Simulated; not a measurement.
**C5H4OSe (SMILES O=Cc1ccc[se]1): density, localisation and related maps**

```xyz
11

C    -1.8390   -0.4827    1.4137
C    -1.6552   -0.0072    0.0500
C    -0.4786    0.3577   -0.5656
C    -0.6234    0.7822   -1.9119
C    -1.9166    0.7560   -2.3710
O    -2.9033   -0.7886    1.8973
Se   -3.1151    0.1699   -1.0943
H    -0.8885   -0.5466    2.0028
H     0.4822    0.3183   -0.0464
H     0.2158    1.1023   -2.5323
H    -2.2562    1.0384   -3.3678
```

Geometry: PBE0-D3(BJ)/def2-SVP.

All numbers below come from isolated molecule in a Gaussian basis; Kohn-Sham density functional theory, functional PBE0.

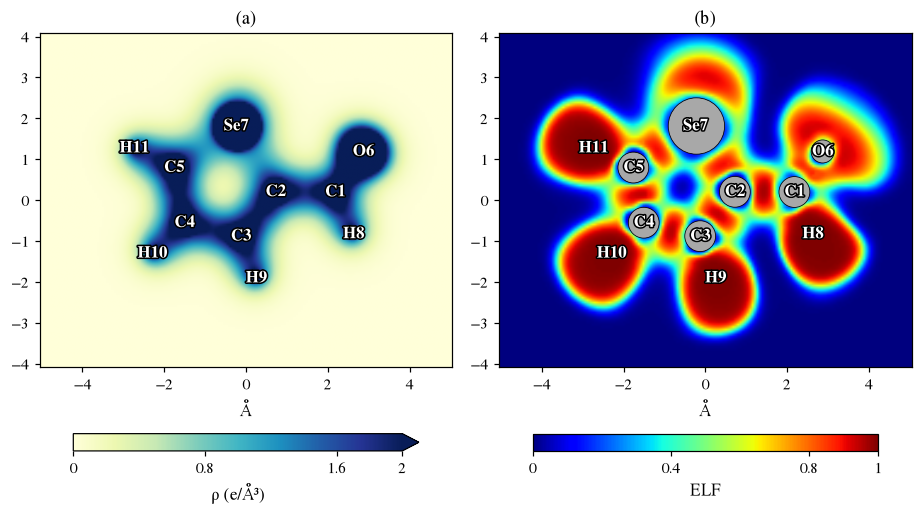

Figure 1. (a) electron density; (b) electron localisation function on the molecular plane. Grey discs cover the atomic cores in the ELF map.

Q: What does the map show?

A:
- The plane passes through C, O, Se and H nuclei.
- C–O (1.21 Å): ρ at the midpoint is about 3.3 e/Å³; the ELF peaks at about 0.85 between the atoms: a multiple bond.
- C–C (1.37 Å): ρ at the midpoint is about 2.1 e/Å³; the ELF peaks at about 0.95 between the atoms: localised, covalent bonding.
- C–Se (1.85 Å): ρ is about 1.2 e/Å³ halfway; the ELF peaks at about 0.90 between the atoms (a covalent bond).
- C–H (1.09 Å): the density is about 2 e/Å³ at the midpoint; the ELF climbs to about 1 towards the hydrogen, as it does in any bond to H; a covalent bond by its length.
- C–C (1.42 Å): the density is about 2 e/Å³ at the midpoint; the ELF peaks at about 0.95 between the atoms, as expected for a covalent bond.
- The ELF also peaks beside O6 and Se7, away from the bonds: lone-pair regions.

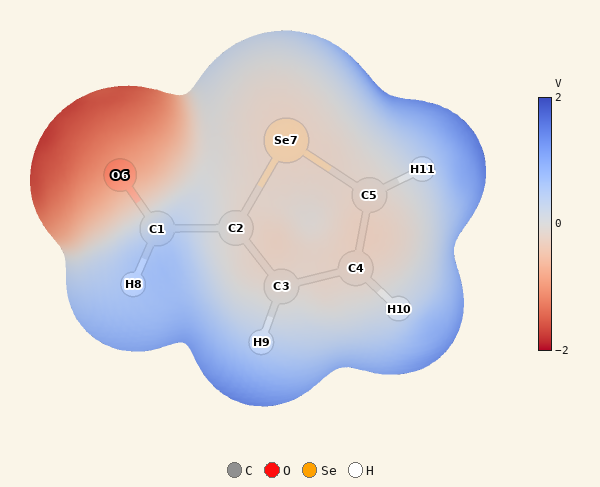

Figure 2. The molecular electrostatic potential painted on the density surface at 0.002 e/bohr³, seen across its widest extent; the colour scale runs from red (negative) to blue (positive).

Q: Describe the electrostatic potential map.

A: The most negative region (about −1.7 V) lies over O6, the most positive (about +1.5 V) over H11. O6 is a likely acceptor of a hydrogen bond.

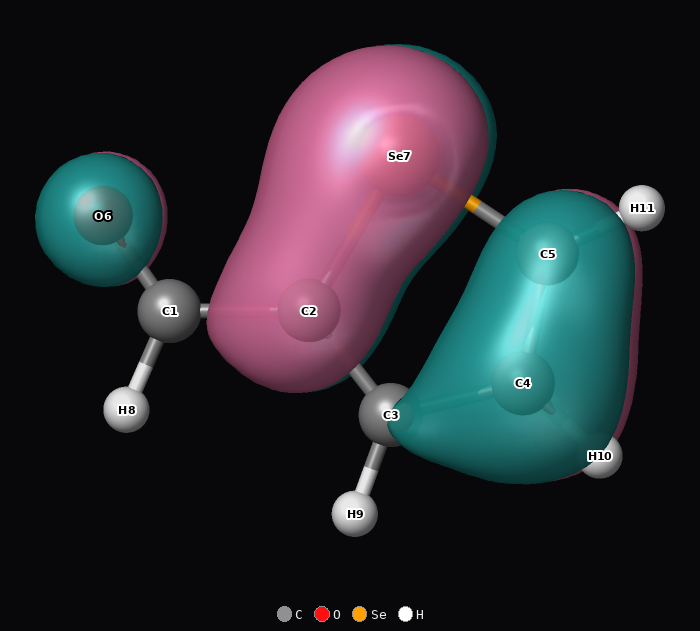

Figure 3. The HOMO at ±0.08 Å⁻³ᐟ² (teal and pink are the two phases), seen across its widest extent.

Q: What is the character of this orbital?

A: By Hirshfeld shares it lies mainly on Se7 (about 30 %), C4 (about 25 %), C2 (about 15 %), C5 (about 15 %) and O6 (about 5 %); it changes sign across the molecular plane (π type); π-bonding across C2–Se7 and C4–C5; π-antibonding (a node) across C5–Se7. Its energy is −7.39 eV.

Time and hardware: the run behind this (11 atoms in its input) took 6.3 s of wall time on 4 threads of Arm Neoverse V1. The command was `dft run input.yaml --threads 4 --pin off --max-ram 7830MiB --events-out events.jsonl --progress --plain --runs-dir runs`. The host was shared, so the time is rough. The program was a development build.
